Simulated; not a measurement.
# Counting the atoms in a cell of InCl₃

InCl₃, cubic, space group Pm3̄m (No. 221); a = 5.024 Å. The picture shows the structure after relaxing cell and atoms with PBEsol.

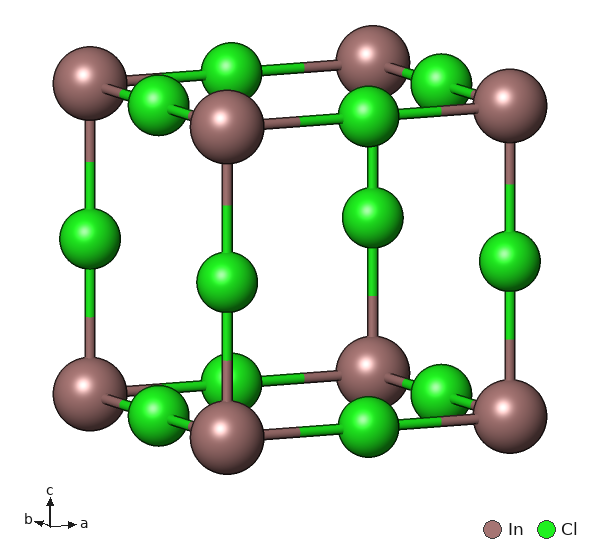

The picture shows more atoms than one cell owns: a corner is shared by eight cells, an edge by four and a face by two. That gives:

```
element        place  drawn  share of each  atoms
     In  at a corner      8            1/8      1
     Cl   on an edge     12            1/4      3
```

So the cell holds 1 In and 3 Cl, which is one formula unit of InCl₃.

Its volume is 126.81 Å³ and the atoms in it weigh 221.17 u, so the density is 221.17 × 1.6605 / 126.81 = 2.90 g/cm³.

This arrangement was built for the calculation; it isn't taken from a measured crystal.

Run time: 2.8 s on 4 threads of Arm Neoverse V2, shared host (cell relaxation, PBEsol, InCl3, 4 atoms, k-mesh 8×8×8, cutoff 420 eV).
